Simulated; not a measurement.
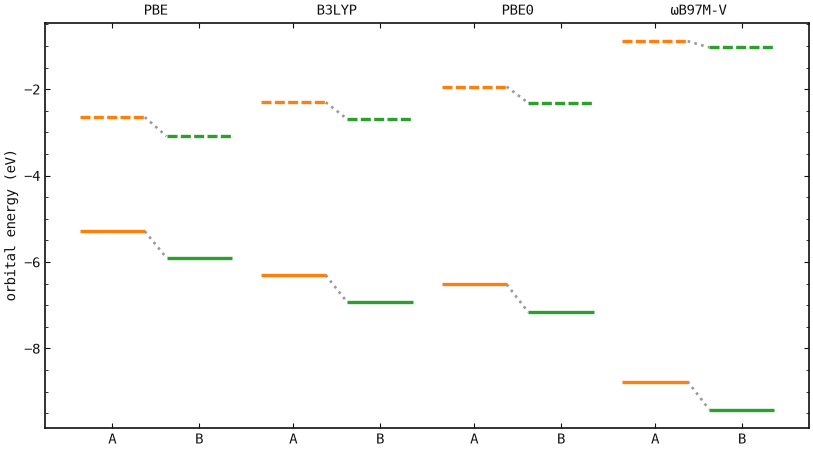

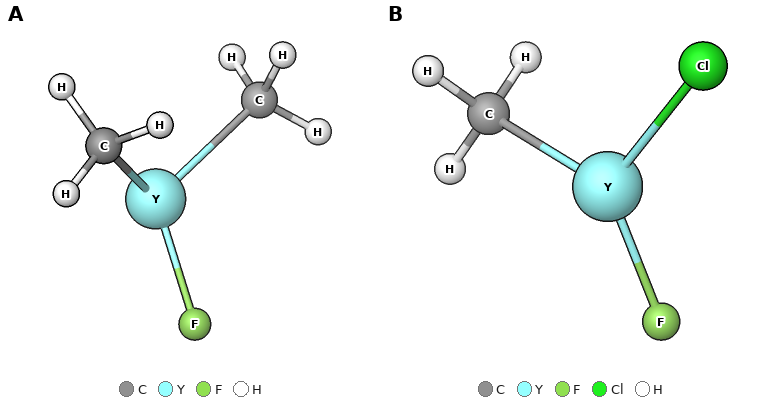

One change: A, C₂H₆FY (SMILES [CH3][Y]([CH3])[F]), becomes B, CH₃ClFY (SMILES [CH3][Y]([F])[Cl]). CH₃ on Y is replaced by Cl. HOMO (solid) and LUMO (dashed) computed in def2-TZVPP at PBE0-D4/def2-TZVP geometries, both minima by their frequencies, gas phase.

What does the change do to HOMO and LUMO?

PBE: the HOMO falls by 0.61 eV, the LUMO falls by 0.44 eV, and the separation goes from 2.64 to 2.81 eV. B3LYP: the HOMO falls by 0.63 eV, the LUMO falls by 0.39 eV, and the separation goes from 4.00 to 4.24 eV. PBE0: the HOMO falls by 0.65 eV, the LUMO falls by 0.38 eV, and the separation goes from 4.57 to 4.84 eV. ωB97M-V: the HOMO falls by 0.65 eV, the LUMO falls by 0.15 eV, and the separation goes from 7.88 to 8.38 eV.

Do the functionals agree on the effect?

They agree on the direction for both levels; the HOMO shift lies between −0.65 and −0.61 eV and the LUMO shift between −0.44 and −0.15 eV, while the separations themselves differ by up to 5.6 eV between functionals.

Caveats: core potentials past krypton.
